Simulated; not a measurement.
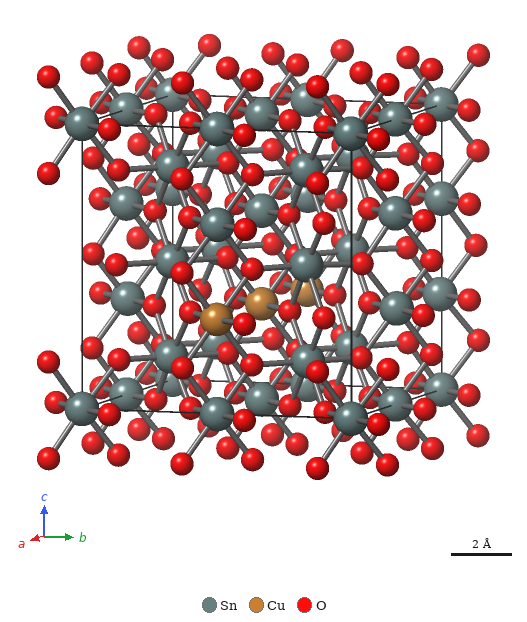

**Figure 1.** The starting structure (ball-and-stick view of the cell of the calculation, seen slightly off an axis; bonded neighbours outside the cell are drawn too).

## Sn22Cu2O48: geometry relaxation (part 1 of 3)

Sn22Cu2O48 (defect cell, 72 atoms in the cell), computed with DFT, PBEsol, PAW, plane waves.

Input file:
```yaml
crystal:
  lattice:
    - [9.538092, 0.000000, 0.000000]
    - [0.000000, 9.538092, 0.000000]
    - [0.000000, 0.000000, 9.636303]
  atoms:
    - { symbol: Sn, position: [0.002824, 0.999192, 0.999609] }
    - { symbol: Sn, position: [0.005327, 0.994845, 0.334700] }
    - { symbol: Sn, position: [0.004364, 0.000103, 0.669630] }
    - { symbol: Sn, position: [0.999987, 0.500761, 0.998638] }
    - { symbol: Sn, position: [0.996395, 0.500753, 0.662183] }
    - { symbol: Sn, position: [0.502822, 0.996244, 0.998589] }
    - { symbol: Sn, position: [0.502917, 0.001023, 0.335572] }
    - { symbol: Sn, position: [0.508023, 0.997615, 0.669548] }
    - { symbol: Sn, position: [0.504357, 0.500583, 0.999011] }
    - { symbol: Sn, position: [0.501962, 0.499260, 0.661121] }
    - { symbol: Sn, position: [0.247829, 0.248831, 0.164576] }
    - { symbol: Sn, position: [0.247544, 0.252223, 0.495434] }
    - { symbol: Sn, position: [0.245502, 0.248464, 0.831809] }
    - { symbol: Sn, position: [0.252331, 0.748314, 0.164026] }
    - { symbol: Sn, position: [0.250180, 0.751053, 0.503710] }
    - { symbol: Sn, position: [0.250799, 0.751858, 0.835710] }
    - { symbol: Sn, position: [0.753407, 0.246182, 0.167355] }
    - { symbol: Sn, position: [0.749048, 0.248872, 0.500073] }
    - { symbol: Sn, position: [0.753883, 0.250959, 0.833544] }
    - { symbol: Sn, position: [0.751592, 0.754074, 0.167341] }
    - { symbol: Sn, position: [0.753231, 0.749006, 0.504473] }
    - { symbol: Sn, position: [0.747632, 0.747134, 0.836849] }
    - { symbol: Cu, position: [0.001690, 0.499517, 0.330750], spin: 2 }
    - { symbol: Cu, position: [0.497814, 0.497705, 0.333833], spin: 2 }
    - { symbol: O, position: [0.156898, 0.153114, 0.000792] }
    - { symbol: O, position: [0.152472, 0.152975, 0.334447] }
    - { symbol: O, position: [0.152254, 0.153141, 0.670179] }
    - { symbol: O, position: [0.152652, 0.653119, 0.997393] }
    - { symbol: O, position: [0.153803, 0.653578, 0.334789] }
    - { symbol: O, position: [0.151519, 0.656232, 0.666918] }
    - { symbol: O, position: [0.650618, 0.155533, 0.002034] }
    - { symbol: O, position: [0.651473, 0.149879, 0.331261] }
    - { symbol: O, position: [0.651089, 0.153190, 0.663923] }
    - { symbol: O, position: [0.652859, 0.654512, 0.997243] }
    - { symbol: O, position: [0.654489, 0.654606, 0.330052] }
    - { symbol: O, position: [0.650543, 0.650611, 0.667362] }
    - { symbol: O, position: [0.343111, 0.347993, 0.000257] }
    - { symbol: O, position: [0.343812, 0.348717, 0.333597] }
    - { symbol: O, position: [0.343176, 0.349937, 0.664730] }
    - { symbol: O, position: [0.346359, 0.849628, 0.001636] }
    - { symbol: O, position: [0.344821, 0.847610, 0.333667] }
    - { symbol: O, position: [0.349565, 0.847793, 0.664607] }
    - { symbol: O, position: [0.841550, 0.348734, 0.997623] }
    - { symbol: O, position: [0.847472, 0.350252, 0.335294] }
    - { symbol: O, position: [0.846949, 0.347251, 0.667181] }
    - { symbol: O, position: [0.844706, 0.849930, 0.001053] }
    - { symbol: O, position: [0.844134, 0.844997, 0.331819] }
    - { symbol: O, position: [0.845871, 0.845915, 0.663689] }
    - { symbol: O, position: [0.095763, 0.404422, 0.166546] }
    - { symbol: O, position: [0.098310, 0.403454, 0.499753] }
    - { symbol: O, position: [0.096285, 0.402289, 0.830177] }
    - { symbol: O, position: [0.097872, 0.906910, 0.170737] }
    - { symbol: O, position: [0.095694, 0.902487, 0.503242] }
    - { symbol: O, position: [0.094594, 0.905905, 0.831493] }
    - { symbol: O, position: [0.597046, 0.404316, 0.167480] }
    - { symbol: O, position: [0.595971, 0.401909, 0.502369] }
    - { symbol: O, position: [0.595448, 0.404626, 0.834672] }
    - { symbol: O, position: [0.598781, 0.900832, 0.168581] }
    - { symbol: O, position: [0.599725, 0.905079, 0.498879] }
    - { symbol: O, position: [0.595476, 0.903455, 0.834526] }
    - { symbol: O, position: [0.399705, 0.096091, 0.166433] }
    - { symbol: O, position: [0.401155, 0.097290, 0.496520] }
    - { symbol: O, position: [0.402622, 0.100285, 0.837317] }
    - { symbol: O, position: [0.404723, 0.599152, 0.165822] }
    - { symbol: O, position: [0.406251, 0.595527, 0.498430] }
    - { symbol: O, position: [0.405174, 0.597946, 0.835308] }
    - { symbol: O, position: [0.898976, 0.101917, 0.165136] }
    - { symbol: O, position: [0.904376, 0.094285, 0.498576] }
    - { symbol: O, position: [0.901905, 0.100922, 0.830797] }
    - { symbol: O, position: [0.901126, 0.596432, 0.164267] }
    - { symbol: O, position: [0.901218, 0.597682, 0.499845] }
    - { symbol: O, position: [0.904559, 0.600458, 0.832259] }
  symmetry: { detect: false }
kpoints:
  mp_grid: { grid: [1, 1, 1], shift: [0.25, 0.25, 0.25] }
hamiltonian:
  xc: pbesol
magnetization:
  spin_polarized: true
scf:
  occupations: { method: fermi_dirac, width: 0.01 }
relax:
  f_tol: 0.03
  max_steps: 80
  escape_saddle: false
  adjacent_minimum: "off"
output:
  forces: true
  eigenvalues: true
  populations: true
```

Command:
```bash
dft run in.yaml --threads 4 --pin off --max-ram 38950MiB --runs-dir r --events-out ev --progress --plain --backend cuda --devices 0, --max-vram 37GiB
```

The program's output:
```
Pseudopotentials: kind: paw
Functional definition: PBEsol
  exchange = pbesol_x
  correlation = pbesol_c
Crystal: 72 atoms, lattice volume = 876.665 Å³
Basis set: ecut = 420 eV, 17113 PW (Γ), exchange–correlation on 128×128×144 points (8 copies of the dense FFT grid, shifted against one another)
Bands: 391, of which v1, the nominal top of the filled ones, is band 317 counted from 1 (316 counted from 0)
Symmetry: 1 space group operations
k-points: 1
Non-local potential: Sn, projectors of the file, l = 0: 2, l = 1: 2, l = 2: 2, l = 3: 2
Non-local potential: Cu, projectors of the file, l = 0: 3, l = 1: 2, l = 2: 3, l = 3: 1
Non-local potential: O, projectors of the file, l = 0: 2, l = 1: 2, l = 2: 1
PAW form: soft (Blöchl's): semilocal exchange-correlation on the pseudo side does not see the compensation charge
PAW frozen core: Sn, regenerated for the run's functional, and the local potential with it (the file was generated under x = pbe(κ = 0.804, μ = 0.2195149727645171), c = pbe(β = 0.06672455060314922))
PAW frozen core: Cu, regenerated for the run's functional, and the local potential with it (the file was generated under x = pbe(κ = 0.804, μ = 0.2195149727645171), c = pbe(β = 0.06672455060314922))
PAW frozen core: O, regenerated for the run's functional, and the local potential with it (the file was generated under x = pbe(κ = 0.804, μ = 0.2195149727645171), c = pbe(β = 0.06672455060314922))
PAW one-centre angular grid: Sn, 590 points (default); XC on 64 Gauss nodes
PAW one-centre angular grid: Cu, 590 points (default); XC on 64 Gauss nodes
PAW one-centre angular grid: O, 110 points (default); XC on 64 Gauss nodes
Initial density: superposition of atomic densities (chi_scale 0.1, normalization cell, long waves kept (reshape's long-wave potential 0.06 eV rms))
Starting moments: Σ|m| = 4 μB on 2 of 72 sites
Initial wavefunctions: pseudopotential atomic-orbital guess
Functional: x = pbesol(κ = 0.804, μ = 0.12345679012345678), c = pbesol(β = 0.046)
SCF iter   1: F=—  HF=-170988.106940 eV  |F-HF|=—  |Δ(HF+E_count)|=         —  Δρ=5.47e-2 (↑5.47e-2 ↓4.09e-2)  dr2=3.84e1  dr2_m=5.26e0  M=2.019 μB ∫|m|=2.420 μB  β_m=0.30  ethr=3.10e-3  ⟨swp⟩=5.0  Hψ=2808  notcnv=0  defer=48
preconditioner: auto → Kerker (q_TF=auto, 2.585 Å⁻¹)  [metal: Δε(μ)=0.020 eV  Ē_g=19.151 eV  σ=0.010 eV  W_gap=0.46  n_scr=250 (ndim 8)  ℏωp=31.2 eV  f_vac=0.000  D(μ)=41.41/eV (n_scr^D=372)]
spin=Collinear: Kerker preconditioning applied to the charge; magnetization (m = ρ↑ − ρ↓) channel mixes plain (no charge-response kernel on spin).
SCF iter   2: F=—  HF=-170984.750528 eV  |F-HF|=—  |Δ(HF+E_count)|=    3.36e0  Δρ=4.04e-2 (↑2.91e-2 ↓4.04e-2)  dr2=1.76e1  dr2_m=3.70e0  M=3.998 μB ∫|m|=4.042 μB  β_m=0.30  ethr=3.10e-3  ⟨swp⟩=2.0  Hψ=1134  notcnv=0  defer=138
preconditioner: auto → Resta (q_TF=auto, 2.585 Å⁻¹)  ε∞=3.7  [insulator: Δε(μ)=0.141 eV  Ē_g=19.060 eV  σ=0.010 eV  W_gap=1.00  n_scr=250 (ndim 8)  ℏωp=31.2 eV  f_vac=0.001  D(μ)=0.22/eV (n_scr^D=0)  ε∞_Penn≈3.7]
spin=Collinear: Resta preconditioning applied to the charge; magnetization (m = ρ↑ − ρ↓) channel mixes plain (no charge-response kernel on spin).
SCF iter   3: F=—  HF=-170983.304259 eV  |F-HF|=—  |Δ(HF+E_count)|=    1.45e0  Δρ=4.12e-2 (↑4.12e-2 ↓2.18e-2)  dr2=2.23e1  dr2_m=1.82e0  M=2.001 μB ∫|m|=2.528 μB  β_m=0.30  ethr=2.78e-3  ⟨swp⟩=2.0  Hψ=1286  notcnv=0  defer=138
SCF iter   4: F=—  HF=-170983.095790 eV  |F-HF|=—  |Δ(HF+E_count)|=   2.08e-1  Δρ=5.91e-2 (↑4.11e-2 ↓5.91e-2)  dr2=8.95e1  dr2_m=2.90e0  M=2.000 μB ∫|m|=2.432 μB  β_m=0.30  ethr=2.78e-3  ⟨swp⟩=2.0  Hψ=1154  notcnv=0  defer=137
SCF iter   5: F=—  HF=-170981.158475 eV  |F-HF|=—  |Δ(HF+E_count)|=    1.94e0  Δρ=1.75e-2 (↑1.07e-2 ↓1.75e-2)  dr2=2.98e0  dr2_m=8.90e-1  M=3.767 μB ∫|m|=3.851 μB  β_m=0.30  ethr=2.78e-3  ⟨swp⟩=2.0  Hψ=847  notcnv=0  defer=137
SCF iter   6: F=—  HF=-170981.029639 eV  |F-HF|=—  |Δ(HF+E_count)|=   1.29e-1  Δρ=1.26e-2 (↑7.44e-3 ↓1.26e-2)  dr2=2.46e0  dr2_m=3.82e-1  M=3.979 μB ∫|m|=4.073 μB  β_m=0.30  ethr=4.70e-4  ⟨swp⟩=2.0  Hψ=1007  notcnv=0  defer=138
SCF iter   7: F=—  HF=-170981.059051 eV  |F-HF|=—  |Δ(HF+E_count)|=   2.94e-2  Δρ=8.89e-3 (↑5.51e-3 ↓8.89e-3)  dr2=9.46e-1  dr2_m=2.25e-1  M=3.998 μB ∫|m|=4.143 μB  β_m=0.30  ethr=3.87e-4  ⟨swp⟩=2.0  Hψ=672  notcnv=0  defer=138
SCF iter   8: F=—  HF=-170981.073476 eV  |F-HF|=—  |Δ(HF+E_count)|=   1.44e-2  Δρ=5.74e-3 (↑3.60e-3 ↓5.74e-3)  dr2=3.68e-1  dr2_m=9.82e-2  M=4.000 μB ∫|m|=4.181 μB  β_m=0.30  ethr=1.49e-4  ⟨swp⟩=2.0  Hψ=655  notcnv=0  defer=138
Mixer restart at iter 8: flushing history
spin-set hold released at iteration 8 (site moments contracting): the magnetisation degrees of freedom join the quasi-Newton model from the next iteration; the mixer history was flushed
SCF iter   9: F=—  HF=-170981.189068 eV  |F-HF|=—  |Δ(HF+E_count)|=   1.16e-1  Δρ=1.41e-2 (↑1.41e-2 ↓3.60e-3)  dr2=2.86e0  dr2_m=3.03e-1  M=3.935 μB ∫|m|=4.134 μB  β_m=0.13  ethr=5.80e-5  ⟨swp⟩=2.0  Hψ=1286  notcnv=0  defer=138  recentre
SCF iter  10: F=—  HF=-170981.102485 eV  |F-HF|=—  |Δ(HF+E_count)|=   8.66e-2  Δρ=5.13e-3 (↑4.31e-3 ↓5.13e-3)  dr2=5.36e-1  dr2_m=7.53e-2  M=4.000 μB ∫|m|=4.201 μB  β_m=0.04  ethr=5.80e-5  ⟨swp⟩=2.0  Hψ=1414  notcnv=0  defer=138
SCF iter  11: F=—  HF=-170981.093060 eV  |F-HF|=—  |Δ(HF+E_count)|=   9.43e-3  Δρ=3.80e-3 (↑3.34e-3 ↓3.80e-3)  dr2=1.66e-1  dr2_m=5.66e-2  M=4.011 μB ∫|m|=4.229 μB  β_m=0.04  ethr=5.80e-5  ⟨swp⟩=1.5  Hψ=778  notcnv=0  defer=138
SCF iter  12: F=—  HF=-170981.115444 eV  |F-HF|=—  |Δ(HF+E_count)|=   2.24e-2  Δρ=2.33e-3 (↑2.33e-3 ↓2.20e-3)  dr2=5.77e-2  dr2_m=2.61e-2  M=4.032 μB ∫|m|=4.267 μB  β_m=0.31  ethr=2.62e-5  ⟨swp⟩=1.5  Hψ=649  notcnv=0  defer=138
SCF iter  13: F=—  HF=-170981.142620 eV  |F-HF|=—  |Δ(HF+E_count)|=   2.72e-2  Δρ=3.21e-3 (↑3.21e-3 ↓1.32e-3)  dr2=1.33e-1  dr2_m=2.34e-2  M=4.021 μB ∫|m|=4.313 μB  β_m=0.30  ethr=9.09e-6  ⟨swp⟩=2.0  Hψ=916  notcnv=0  defer=138
SCF iter  14: F=—  HF=-170981.147454 eV  |F-HF|=—  |Δ(HF+E_count)|=   4.83e-3  Δρ=1.63e-3 (↑1.63e-3 ↓1.49e-3)  dr2=5.81e-2  dr2_m=8.75e-3  M=4.158 μB ∫|m|=4.445 μB  β_m=0.26  ethr=9.09e-6  ⟨swp⟩=2.0  Hψ=867  notcnv=0  defer=138
SCF iter  15: F=—  HF=-170981.148474 eV  |F-HF|=—  |Δ(HF+E_count)|=   1.02e-3  Δρ=9.74e-4 (↑6.69e-4 ↓9.74e-4)  dr2=1.05e-2  dr2_m=3.66e-3  M=4.093 μB ∫|m|=4.412 μB  β_m=0.30  ethr=9.09e-6  ⟨swp⟩=2.0  Hψ=665  notcnv=0  defer=138
SCF iter  16: F=—  HF=-170981.142698 eV  |F-HF|=—  |Δ(HF+E_count)|=   5.78e-3  Δρ=4.82e-4 (↑3.72e-4 ↓4.82e-4)  dr2=4.29e-3  dr2_m=7.01e-4  M=4.083 μB ∫|m|=4.410 μB  β_m=0.30  ethr=1.65e-6  ⟨swp⟩=2.0  Hψ=753  notcnv=0  defer=138
SCF iter  17: F=—  HF=-170981.143280 eV  |F-HF|=—  |Δ(HF+E_count)|=   5.82e-4  Δρ=8.51e-4 (↑7.22e-4 ↓8.51e-4)  dr2=1.50e-2  dr2_m=2.37e-3  M=4.109 μB ∫|m|=4.434 μB  β_m=0.22  ethr=6.77e-7  ⟨swp⟩=2.0  Hψ=1057  notcnv=0  defer=138  recentre
SCF iter  18: F=—  HF=-170981.142988 eV  |F-HF|=—  |Δ(HF+E_count)|=   2.92e-4  Δρ=2.68e-4 (↑2.68e-4 ↓2.17e-4)  dr2=1.22e-3  dr2_m=2.11e-4  M=4.086 μB ∫|m|=4.419 μB  β_m=0.33  ethr=6.77e-7  ⟨swp⟩=2.0  Hψ=751  notcnv=0  defer=138
SCF iter  19: F=—  HF=-170981.142992 eV  |F-HF|=—  |Δ(HF+E_count)|=   3.98e-6  Δρ=2.69e-4 (↑1.70e-4 ↓2.69e-4)  dr2=6.39e-4  dr2_m=2.84e-4  M=4.105 μB ∫|m|=4.439 μB  β_m=0.37  ethr=1.92e-7  ⟨swp⟩=2.0  Hψ=732  notcnv=0  defer=138
SCF iter  20: F=—  HF=-170981.143050 eV  |F-HF|=—  |Δ(HF+E_count)|=   5.84e-5  Δρ=2.01e-4 (↑1.84e-4 ↓2.01e-4)  dr2=6.56e-4  dr2_m=1.40e-4  M=4.091 μB ∫|m|=4.428 μB  β_m=0.41  ethr=1.01e-7  ⟨swp⟩=2.0  Hψ=1281  notcnv=0  defer=138
relax step   1: F+E_penalty+E_count = -170981.14311045 eV  Δ(F+E_penalty+E_count) = +0.000e0 eV  max|allowed force component| = 1.654e0 eV/Å  Δτ_max = 0.0000 Å  (32 SCF iters, dr2 threshold 2.25e-5 eV, accepted)
Initial density: handed on by an earlier stage of this run
Starting moments: Σ|m| = 4 μB on 2 of 72 sites; this step starts from the density that it was given
Initial wavefunctions: those handed on with the density
preconditioner: auto → Kerker (q_TF=auto, 2.585 Å⁻¹)  [metal: Δε(μ)=0.009 eV  Ē_g=18.723 eV  σ=0.010 eV  W_gap=0.22  n_scr=250 (ndim 8)  ℏωp=31.2 eV  f_vac=0.031  D(μ)=58.71/eV (n_scr^D=618)]
spin=Collinear: Kerker preconditioning applied to the charge; magnetization (m = ρ↑ − ρ↓) channel mixes plain (no charge-response kernel on spin).
preconditioner: auto → Resta (q_TF=auto, 2.585 Å⁻¹)  ε∞=3.8  [insulator: Δε(μ)=0.057 eV  Ē_g=18.706 eV  σ=0.010 eV  W_gap=0.89  n_scr=250 (ndim 8)  ℏωp=31.2 eV  f_vac=0.031  D(μ)=10.24/eV (n_scr^D=32)  ε∞_Penn≈3.8]
spin=Collinear: Resta preconditioning applied to the charge; magnetization (m = ρ↑ − ρ↓) channel mixes plain (no charge-response kernel on spin).
relax step   2: F+E_penalty+E_count = -170982.35537061 eV  Δ(F+E_penalty+E_count) = -1.212e0 eV  max|allowed force component| = 7.152e-1 eV/Å  Δτ_max = 0.0731 Å  (16 SCF iters, dr2 threshold 1.00e-4 eV, accepted)
preconditioner: auto → Resta (q_TF=auto, 2.585 Å⁻¹)  ε∞=3.8  [insulator: Δε(μ)=0.179 eV  Ē_g=18.702 eV  σ=0.010 eV  W_gap=1.00  n_scr=250 (ndim 8)  ℏωp=31.2 eV  f_vac=0.029  D(μ)=0.03/eV (n_scr^D=0)  ε∞_Penn≈3.8]
spin=Collinear: Resta preconditioning applied to the charge; magnetization (m = ρ↑ − ρ↓) channel mixes plain (no charge-response kernel on spin).
```
